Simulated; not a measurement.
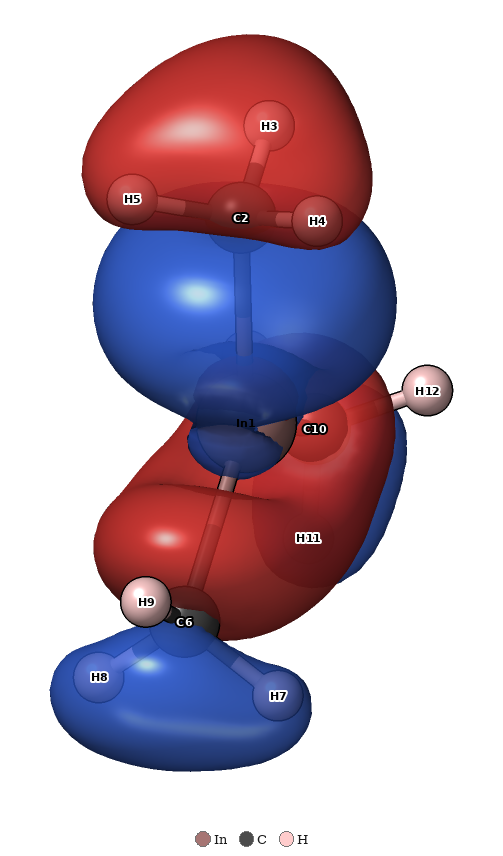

Figure 1: C$_{3}$H$_{9}$In (InMe3). The HOMO at ±0.08 Å⁻³ᐟ² (blue and red are the two phases), seen at an oblique angle.

Geometry: r2SCAN-D4/def2-SVP; core potentials replace the inner electrons of In.

Level of theory: RKS PBE0-D4/def2-TZVP.

| atom | x (Å) | y (Å) | z (Å) |
| --- | --- | --- | --- |
| In | -0.0010 | -0.0002 | -0.0063 |
| C | 2.1786 | -0.0163 | -0.0145 |
| H | 2.5880 | -1.0359 | -0.0672 |
| H | 2.5582 | 0.4679 | 0.9003 |
| H | 2.5578 | 0.5630 | -0.8719 |
| C | -1.0753 | 1.8962 | -0.0038 |
| H | -1.6627 | 1.9901 | 0.9243 |
| H | -1.7862 | 1.9304 | -0.8452 |
| H | -0.3971 | 2.7590 | -0.0777 |
| C | -1.1038 | -1.8801 | 0.0113 |
| H | -2.1922 | -1.7258 | -0.0266 |
| H | -0.8604 | -2.4467 | 0.9251 |
| H | -0.8038 | -2.5016 | -0.8479 |

Where does this orbital lie, and at what energy?

Answer. Its weight (Hirshfeld) is mainly on C2 (about 35 %), In1 (about 25 %), C6 (about 10 %) and C10 (about 10 %). It is one of a degenerate set, so its orientation is arbitrary. Its energy is −7.00 eV.

Timing: the PBE0-D4/def2-TZVP single point behind this (13 atoms in its input) took 3.1 s of wall time on 4 threads of AMD EPYC 7R43. Command: `dft run in.yaml --threads 4 --pin off --events-out ev --progress --plain --max-ram 3916MiB`. The host was shared, so the time is rough. The program was a development build.
